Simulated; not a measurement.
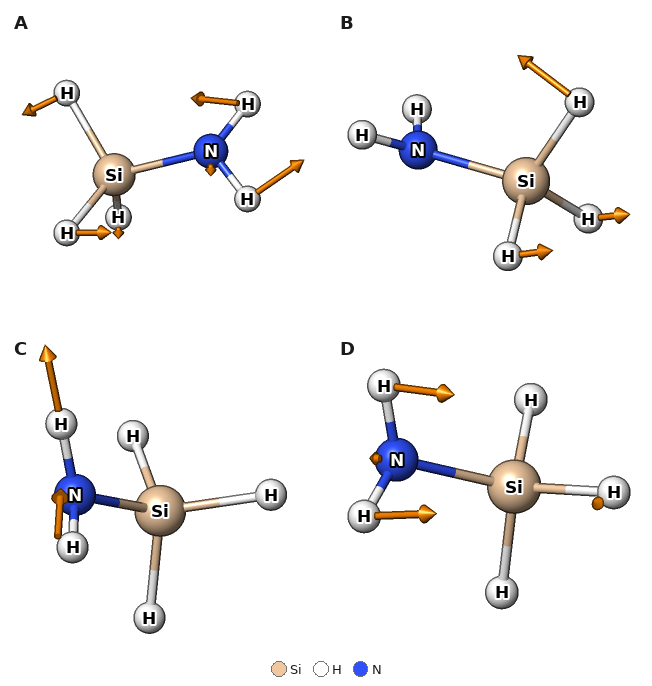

4 normal modes of one molecule or complex, as arrows. Harmonic vibrations computed with RKS PBE0-D4/def2-TZVP at a stationary point of the same level.

### Match the panels to the wavenumbers 390 cm⁻¹, 701 cm⁻¹, 916 cm⁻¹, 3695 cm⁻¹.

A: 916 cm⁻¹, H–N–Si bending
B: 701 cm⁻¹, H–Si–N bending
C: 3695 cm⁻¹, out-of-phase stretching of 2 N–H bonds
D: 390 cm⁻¹

The PBE0-D4/def2-TZVP vibrational analysis behind this (7 atoms in its input) took 44 s of wall time on 4 threads of Intel Xeon at 2.5 GHz. The host was shared with other jobs. The program was a development build.
